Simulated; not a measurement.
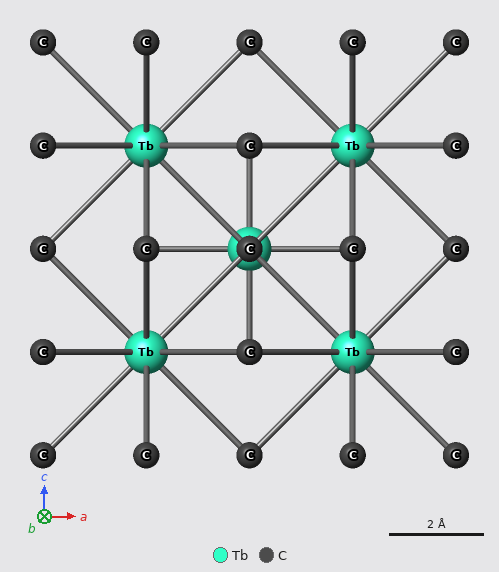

Solid Tb₂C₃ (a generated structure, set up in Pm-3m), before the relaxation. The picture is a ball-and-stick view of the cell of the calculation, seen along the b axis.

Theory: DFT PBE, scalar-relativistic, plane waves, PAW; 4f electrons in the core of a trivalent norm-conserving potential.

Input
```yaml
crystal:
  lattice:
    - [4.421237359, 0.0, 0.0]
    - [0.0, 4.421237359, 0.0]
    - [0.0, 0.0, 4.421237359]
  atoms:
    - { symbol: Tb, position: [0.0, 0.0, 0.0] }
    - { symbol: Tb, position: [0.5, 0.5, 0.5] }
    - { symbol: C, position: [0.0, 0.5, 0.5] }
    - { symbol: C, position: [0.5, 0.0, 0.5] }
    - { symbol: C, position: [0.5, 0.5, 0.0] }
basis:
  ecutwfc: 690
kpoints:
  mp_grid: { grid: [8, 8, 8] }
hamiltonian:
  xc: pbe
  pseudopotentials:
    kind: paw
    paw: { Tb: "pseudopotentials/pbe/nc/lanthanide_3plus/Tb.nc.paw" }
scf:
  occupations: { method: gaussian, width: 0.1 }
output:
  forces: true
  stress: true
  eigenvalues: true
  write_density: true
  write_potential: true
  elf: true
  volumetric_format: npy
relax:
  adjacent_minimum: "off"
  f_tol: 0.01
  max_steps: 80
  cell: { stress_tol: 0.05 }
```

Command:
```bash
dft run input.yaml --threads 1 --pin off --max-ram 2560MiB --backend cpu --events-out ev --progress --plain --runs-dir out
```

### Where does the relaxation end?

The energy falls by 4.1 meV per atom in 2 accepted moves (3 points after the start). All forces vanish by symmetry, so only the cell relaxes. The pressure goes from −2.33 to −0.01 GPa. At 1 point the geometry stayed and the basis and grid were re-selected for the new cell (energy shift of less than 0.05 meV per atom at most each time). No atom moves by more than 0.005 Å relative to the cell. The volume changes by −3.2 %, with a = b = c 4.421 → 4.374 Å (−1.1 %). Among the contacts that change: Tb1–C3 3.126 → 3.093 Å, Tb2–C3 2.211 → 2.187 Å. The space group stays Pm-3m (No. 221).

History of the run:

```csv
step,"E − E(0), meV/atom","pressure, GPa","volume, Å³/atom",note
0,0.00,-2.33,17.285,
1,-4.07,0.10,16.715,
2,-4.08,0.00,16.737,
3,-4.05,-0.01,16.737,"same geometry, new basis"
```

Final geometry:

```
CELL_PARAMETERS angstrom
4.37404 0.00000 0.00000
0.00000 4.37404 0.00000
0.00000 0.00000 4.37404
ATOMIC_POSITIONS crystal
Tb 0.00000 0.00000 0.00000
Tb 0.50000 0.50000 0.50000
C 0.00000 0.50000 0.50000
C 0.50000 0.00000 0.50000
C 0.50000 0.50000 0.00000
```

The end point in the same view:

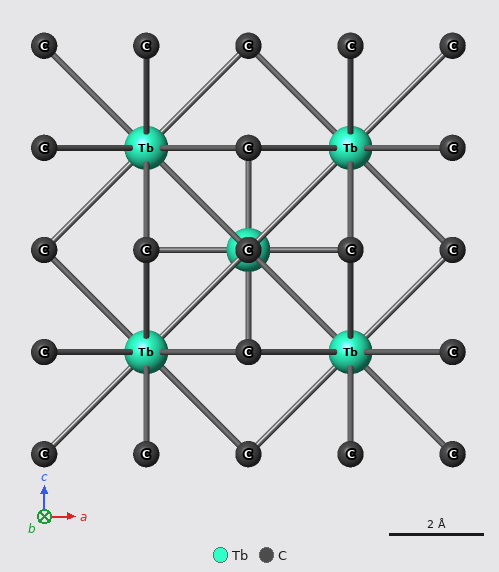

The PBE cell relaxation behind this (5 atoms in its input) needed 80 s on one thread of Intel Xeon at 2.5 GHz (Skylake/Cascade Lake), with a peak memory of 0.44 GiB. The host was shared, and the program was a development build.
